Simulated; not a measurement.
## Molecular dynamics of TaNH2ClF3 (part 4 of 4)

TaNH2ClF3; RKS PBE/def2-SVP. It belongs to a series of runs on one base structure; here: dynamics from the start.

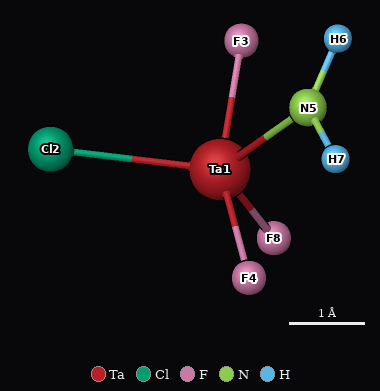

**Figure 1.** The geometry at step 141 of the log (ball-and-stick view, seen at a tilt; atoms are numbered from 1 in the order of the input).

Trajectory as extended XYZ, continued:
```
8
Properties=species:S:1:pos:R:3:forces:R:3 step=116 time_fs=29.0 energy=-23730.86543 temperature=553.3
Ta    0.0361   -0.0156   -0.0009   -1.3278   2.0900   1.1892
Cl    2.3630    0.1359    0.0946   -0.3073  -0.0973  -0.1365
F    -0.2715    0.1167    1.9366    0.2042  -0.1385  -1.7495
F    -0.2705    0.2345   -1.8672    0.6360  -0.4516   0.0066
N    -0.9412    1.7754   -0.1063    1.3364  -2.2534   0.8597
H    -1.3645    2.2548    0.6889   -0.0138   0.4007  -0.2293
H    -0.9270    2.1221   -1.0598   -0.5837   0.6794  -0.0772
F    -0.9327   -1.6227   -0.1042    0.0562  -0.2291   0.1370
8
Properties=species:S:1:pos:R:3:forces:R:3 step=119 time_fs=29.8 energy=-23730.84631 temperature=529.8
Ta    0.0361   -0.0168   -0.0017   -1.2229   2.4322   1.3702
Cl    2.3631    0.1363    0.0949   -0.3071  -0.1062  -0.1347
F    -0.2744    0.1176    1.9416    0.2369  -0.1471  -1.8596
F    -0.2716    0.2342   -1.8664    0.6117  -0.4443  -0.0155
N    -0.9407    1.7804   -0.1046    1.2650  -2.1592   0.9498
H    -1.3563    2.2698    0.6979    0.0854   0.2353  -0.4912
H    -0.9558    2.1042   -1.0692   -0.5809   0.6672   0.0634
F    -0.9282   -1.6154   -0.1039   -0.0881  -0.4780   0.1175
8
Properties=species:S:1:pos:R:3:forces:R:3 step=122 time_fs=30.5 energy=-23730.82881 temperature=508.3
Ta    0.0361   -0.0181   -0.0025   -1.1041   2.7717   1.5339
Cl    2.3632    0.1366    0.0951   -0.3057  -0.1151  -0.1325
F    -0.2773    0.1186    1.9461    0.2682  -0.1561  -1.9542
F    -0.2724    0.2339   -1.8656    0.5871  -0.4391  -0.0382
N    -0.9397    1.7845   -0.1025    1.1848  -2.0084   0.8652
H    -1.3476    2.2861    0.7043    0.1568   0.0810  -0.6882
H    -0.9878    2.0899   -1.0782   -0.5494   0.6014   0.3163
F    -0.9237   -1.6082   -0.1035   -0.2377  -0.7355   0.0977
8
Properties=species:S:1:pos:R:3:forces:R:3 step=125 time_fs=31.2 energy=-23730.81339 temperature=489.6
Ta    0.0360   -0.0192   -0.0032   -0.9741   3.1056   1.6792
Cl    2.3633    0.1370    0.0953   -0.3037  -0.1240  -0.1298
F    -0.2802    0.1195    1.9500    0.2979  -0.1655  -2.0342
F    -0.2731    0.2334   -1.8648    0.5623  -0.4359  -0.0602
N    -0.9382    1.7879   -0.1000    1.1024  -1.8509   0.6352
H    -1.3380    2.3029    0.7071    0.1871  -0.0377  -0.7832
H    -1.0227    2.0788   -1.0856   -0.4814   0.5070   0.6152
F    -0.9192   -1.6012   -0.1032   -0.3905  -0.9987   0.0777
8
Properties=species:S:1:pos:R:3:forces:R:3 step=128 time_fs=32.0 energy=-23730.80093 temperature=474.6
Ta    0.0359   -0.0202   -0.0039   -0.8359   3.4300   1.8056
Cl    2.3633    0.1373    0.0955   -0.3013  -0.1328  -0.1267
F    -0.2829    0.1203    1.9534    0.3260  -0.1753  -2.1001
F    -0.2737    0.2328   -1.8641    0.5376  -0.4344  -0.0803
N    -0.9363    1.7905   -0.0974    1.0224  -1.7220   0.3183
H    -1.3275    2.3195    0.7057    0.1742  -0.1070  -0.7619
H    -1.0603    2.0704   -1.0896   -0.3787   0.4052   0.8873
F    -0.9149   -1.5945   -0.1028   -0.5443  -1.2636   0.0579
8
Properties=species:S:1:pos:R:3:forces:R:3 step=132 time_fs=33.0 energy=-23730.79005 temperature=462.1
Ta    0.0357   -0.0215   -0.0047   -0.6441   3.8405   1.9452
Cl    2.3632    0.1377    0.0958   -0.2978  -0.1442  -0.1220
F    -0.2864    0.1214    1.9569    0.3609  -0.1888  -2.1671
F    -0.2741    0.2318   -1.8631    0.5051  -0.4347  -0.1033
N    -0.9332    1.7930   -0.0936    0.9273  -1.6236  -0.1320
H    -1.3120    2.3408    0.6976    0.1026  -0.1174  -0.5632
H    -1.1134    2.0625   -1.0875   -0.2075   0.2806   1.1103
F    -0.9094   -1.5861   -0.1023   -0.7465  -1.6124   0.0322
8
Properties=species:S:1:pos:R:3:forces:R:3 step=135 time_fs=33.8 energy=-23730.78535 temperature=457.1
Ta    0.0355   -0.0223   -0.0053   -0.4987   4.1259   2.0295
Cl    2.3631    0.1380    0.0959   -0.2951  -0.1523  -0.1182
F    -0.2889    0.1221    1.9588    0.3853  -0.1994  -2.2022
F    -0.2743    0.2309   -1.8624    0.4810  -0.4362  -0.1181
N    -0.9304    1.7941   -0.0908    0.8681  -1.6030  -0.4184
H    -1.2997    2.3560    0.6878    0.0269  -0.0743  -0.3178
H    -1.1548    2.0584   -1.0790   -0.0751   0.2037   1.1314
F    -0.9054   -1.5803   -0.1019   -0.8924  -1.8646   0.0138
8
Properties=species:S:1:pos:R:3:forces:R:3 step=138 time_fs=34.5 energy=-23730.78141 temperature=453.1
Ta    0.0353   -0.0229   -0.0058   -0.3556   4.3863   2.0977
Cl    2.3630    0.1382    0.0961   -0.2923  -0.1597  -0.1140
F    -0.2914    0.1228    1.9601    0.4080  -0.2101  -2.2244
F    -0.2744    0.2299   -1.8617    0.4571  -0.4386  -0.1318
N    -0.9273    1.7946   -0.0882    0.8167  -1.6060  -0.6076
H    -1.2873    2.3709    0.6764   -0.0446  -0.0113  -0.0349
H    -1.1966    2.0553   -1.0645    0.0407   0.1425   1.0188
F    -0.9018   -1.5750   -0.1014   -1.0301  -2.1032  -0.0038
8
Properties=species:S:1:pos:R:3:forces:R:3 step=141 time_fs=35.2 energy=-23730.77577 temperature=447.0
Ta    0.0352   -0.0235   -0.0062   -0.2178   4.6164   2.1512
Cl    2.3628    0.1385    0.0962   -0.2892  -0.1663  -0.1097
F    -0.2937    0.1234    1.9608    0.4290  -0.2211  -2.2339
F    -0.2743    0.2288   -1.8611    0.4333  -0.4418  -0.1455
N    -0.9238    1.7945   -0.0858    0.7648  -1.5979  -0.6642
H    -1.2750    2.3858    0.6648   -0.0887   0.0386   0.2341
H    -1.2382    2.0531   -1.0446    0.1253   0.0952   0.7882
F    -0.8984   -1.5704   -0.1010   -1.1567  -2.3231  -0.0203
8
Properties=species:S:1:pos:R:3:forces:R:3 step=144 time_fs=36.0 energy=-23730.76666 temperature=436.5
Ta    0.0350   -0.0239   -0.0066   -0.0886   4.8105   2.1914
Cl    2.3626    0.1387    0.0963   -0.2855  -0.1719  -0.1052
F    -0.2958    0.1239    1.9609    0.4482  -0.2321  -2.2307
F    -0.2741    0.2275   -1.8605    0.4095  -0.4462  -0.1606
N    -0.9201    1.7938   -0.0837    0.6997  -1.5382  -0.5777
H    -1.2632    2.4008    0.6544   -0.0860   0.0405   0.4407
H    -1.2793    2.0514   -1.0203    0.1717   0.0568   0.4776
F    -0.8953   -1.5664   -0.1006   -1.2692  -2.5194  -0.0356
8
Properties=species:S:1:pos:R:3:forces:R:3 step=147 time_fs=36.8 energy=-23730.75358 temperature=420.8
Ta    0.0348   -0.0241   -0.0069    0.0294   4.9632   2.2187
Cl    2.3623    0.1388    0.0964   -0.2811  -0.1762  -0.1005
F    -0.2979    0.1244    1.9603    0.4656  -0.2431  -2.2147
F    -0.2738    0.2261   -1.8599    0.3860  -0.4517  -0.1781
N    -0.9161    1.7925   -0.0818    0.6068  -1.3948  -0.3761
H    -1.2519    2.4161    0.6463   -0.0285  -0.0292   0.5549
H    -1.3195    2.0500   -0.9935    0.1867   0.0189   0.1452
F    -0.8926   -1.5631   -0.1002   -1.3649  -2.6873  -0.0494
8
Properties=species:S:1:pos:R:3:forces:R:3 step=150 time_fs=37.5 energy=-23730.73736 temperature=401.0
Ta    0.0346   -0.0242   -0.0071    0.1340   5.0697   2.2335
Cl    2.3620    0.1390    0.0965   -0.2759  -0.1791  -0.0957
F    -0.2998    0.1248    1.9590    0.4809  -0.2539  -2.1857
F    -0.2733    0.2246   -1.8594    0.3628  -0.4584  -0.1985
N    -0.9118    1.7906   -0.0800    0.4721  -1.1568  -0.1254
H    -1.2406    2.4312    0.6411    0.0755  -0.1704   0.5745
H    -1.3587    2.0486   -0.9659    0.1920  -0.0287  -0.1411
F    -0.8903   -1.5606   -0.0998   -1.4414  -2.8224  -0.0615
8
Properties=species:S:1:pos:R:3:forces:R:3 step=153 time_fs=38.2 energy=-23730.71997 temperature=379.8
Ta    0.0344   -0.0242   -0.0073    0.2233   5.1259   2.2354
Cl    2.3616    0.1391    0.0965   -0.2700  -0.1806  -0.0908
F    -0.3016    0.1251    1.9572    0.4939  -0.2643  -2.1439
F    -0.2728    0.2229   -1.8590    0.3403  -0.4660  -0.2216
N    -0.9074    1.7883   -0.0782    0.2860  -0.8405   0.0949
H    -1.2289    2.4454    0.6390    0.2049  -0.3591   0.5226
H    -1.3969    2.0471   -0.9389    0.2184  -0.0945  -0.3250
F    -0.8884   -1.5589   -0.0995   -1.4968  -2.9209  -0.0717
8
Properties=species:S:1:pos:R:3:forces:R:3 step=157 time_fs=39.2 energy=-23730.69948 temperature=354.8
Ta    0.0341   -0.0239   -0.0074    0.3166   5.1182   2.2164
Cl    2.3611    0.1392    0.0966   -0.2614  -0.1801  -0.0841
F    -0.3038    0.1255    1.9537    0.5073  -0.2770  -2.0683
F    -0.2719    0.2205   -1.8585    0.3113  -0.4768  -0.2555
N    -0.9013    1.7847   -0.0759   -0.0381  -0.3647   0.2459
H    -1.2115    2.4611    0.6405    0.3718  -0.6178   0.4036
H    -1.4461    2.0443   -0.9056    0.3278  -0.2112  -0.3766
F    -0.8866   -1.5579   -0.0990   -1.5353  -2.9906  -0.0815
8
Properties=species:S:1:pos:R:3:forces:R:3 step=160 time_fs=40.0 energy=-23730.68958 temperature=343.1
Ta    0.0340   -0.0235   -0.0075    0.3666   5.0495   2.1848
Cl    2.3606    0.1393    0.0966   -0.2545  -0.1780  -0.0791
F    -0.3053    0.1256    1.9505    0.5139  -0.2852  -1.9968
F    -0.2712    0.2185   -1.8582    0.2905  -0.4843  -0.2819
N    -0.8967    1.7819   -0.0740   -0.3113  -0.0317   0.2386
H    -1.1961    2.4692    0.6442    0.4643  -0.7690   0.3197
H    -1.4810    2.0408   -0.8830    0.4675  -0.3069  -0.2994
F    -0.8857   -1.5581   -0.0987   -1.5369  -2.9943  -0.0858
8
Properties=species:S:1:pos:R:3:forces:R:3 step=163 time_fs=40.8 energy=-23730.68731 temperature=341.3
Ta    0.0338   -0.0230   -0.0074    0.3993   4.9277   2.1369
Cl    2.3601    0.1393    0.0966   -0.2477  -0.1744  -0.0742
F    -0.3066    0.1257    1.9466    0.5175  -0.2918  -1.9132
F    -0.2703    0.2164   -1.8580    0.2702  -0.4906  -0.3076
N    -0.8923    1.7790   -0.0720   -0.5699   0.2300   0.1561
H    -1.1783    2.4732    0.6497    0.5146  -0.8547   0.2658
H    -1.5135    2.0358   -0.8618    0.6312  -0.3902  -0.1766
F    -0.8852   -1.5592   -0.0984   -1.5152  -2.9560  -0.0874
8
Properties=species:S:1:pos:R:3:forces:R:3 step=166 time_fs=41.5 energy=-23730.69509 temperature=352.4
Ta    0.0336   -0.0223   -0.0073    0.4155   4.7552   2.0721
Cl    2.3596    0.1393    0.0966   -0.2409  -0.1694  -0.0693
F    -0.3078    0.1257    1.9422    0.5178  -0.2964  -1.8175
F    -0.2694    0.2141   -1.8579    0.2504  -0.4949  -0.3315
N    -0.8880    1.7762   -0.0699   -0.7735   0.3889   0.0366
H    -1.1576    2.4726    0.6566    0.5187  -0.8631   0.2537
H    -1.5426    2.0286   -0.8416    0.7829  -0.4436  -0.0579
F    -0.8852   -1.5612   -0.0981   -1.4710  -2.8767  -0.0862
```

This output came from the following input.

The input:
```yaml
crystal:
  periodic: [false, false, false]
  atoms:
    - { symbol: Ta, position_ang: [0.01573, 0.006157, -0.002492] }
    - { symbol: Cl, position_ang: [2.33227, 0.120359, 0.071162] }
    - { symbol: F, position_ang: [-0.20839, 0.070868, 1.883764] }
    - { symbol: F, position_ang: [-0.08912, 0.144532, -1.895112] }
    - { symbol: "N", position_ang: [-0.930915, 1.728027, 0.002001] }
    - { symbol: H, position_ang: [-1.256707, 2.193221, 0.855123] }
    - { symbol: H, position_ang: [-1.203493, 2.227267, -0.850578] }
    - { symbol: F, position_ang: [-0.924375, -1.63213, -0.063868] }
basis:
  gaussian: { orbitals: def2-SVP }
hamiltonian:
  xc: pbe
md:
  timestep: 0.25
  n_steps: 166
  ensemble: nvt_nose_hoover
  temperature: 1000.0
  initial_velocities: maxwell_boltzmann
  seed: 9472
  nose_hoover: { tau: 100.0, chain_length: 5 }
```

Command:
```bash
dft run input.yaml --threads 4 --pin off --max-ram 5120MiB --backend cpu --events-out ev --progress --plain --runs-dir out
```

Results in brief:

| quantity | value |
| --- | --- |
| outcome | finished |
| mean temperature over the second half | 502 K |
| trajectory | 166 steps, 41.5 fs |
| ensemble | nvt_nose_hoover |
| temperature in the input | 1000.0 K |
| time step | 0.25 fs |
| potential energy (last step) | −23730.6951 eV |
| mean-field energy (last step) | −23730.6951 eV |
| largest force (length of the vector) (last step) | 5.204 eV/Å |
| hardware | 4 threads of AMD EPYC (Zen 3), 32 GiB of memory available, shared host |
| wall time | 4.3 min (CPU time 16 min) |
| peak memory | 0.18 GiB |

Notes:

So short a trajectory is not equilibrated. The mean temperature stays far from the 1000 K of the thermostat over the second half: the run isn't equilibrated.
